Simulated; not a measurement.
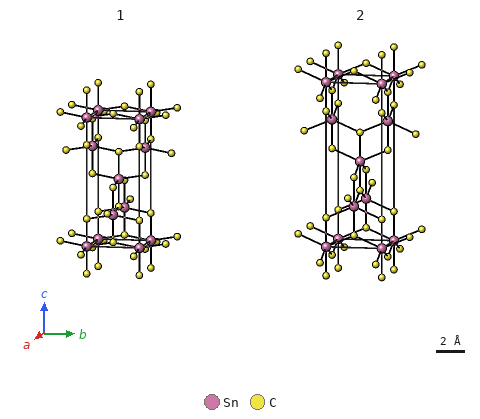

Two geometries of solid SnC₂ (a generated structure, set up in I4_1/amd) (coarse preliminary run), drawn at one scale. One is the start of a relaxation, the other its converged end. A ball-and-stick model of the conventional cell (2 times the calculation's cell), seen slightly off an axis. Lengths and directions refer to the drawn axes.

These are results of DFT PBE, scalar-relativistic, plane waves, PAW, not measurements. Set-up: plane-wave cutoff 420 eV; k-point mesh 6 × 6 × 6; occupations gaussian; smearing width 0.1 eV; no spin polarisation; cell and atoms relaxed; force threshold 0.04 eV/Å; at most 70 steps.

> Which one is relaxed?

Structure 2 is the relaxed one. The largest moves relative to the cell, 0.45 Å, are those of C atoms. Sn stays in place. Cell: a = b 3.972 → 4.203 Å (+5.8 %), c 9.578 → 12.239 Å (+27.8 %). Volume +43.1 %. Some distances before and after: C–Sn 2.018 → 2.287 Å, C–Sn 2.038 → 2.159 Å. Among the angles between lasting bonds that change: C–Sn–C 159.7° → 133.6°, Sn–C–Sn 159.7° → 133.6°, C–Sn–C 100.2° → 113.2°. The space group stays I4_1/amd (No. 141). The energy falls by 4.321 eV per cell of the calculation in 10 accepted moves (14 points after the start). Largest force component: 1.6 eV/Å at the start, 0.025 eV/Å at the end. Pressure: 60.08 GPa at the start and −0.04 GPa at the end. The line search rejected the trial steps at points 7, 8 of the run, counted from 0. The SCF was repeated twice at an unchanged geometry on a basis and grid sized afresh for the cell, which shifted the energy by 0.263 eV per cell of the calculation at most. The run took 83 s on 1 thread of Arm Neoverse V1 (shared host), peak memory 0.45 GiB.
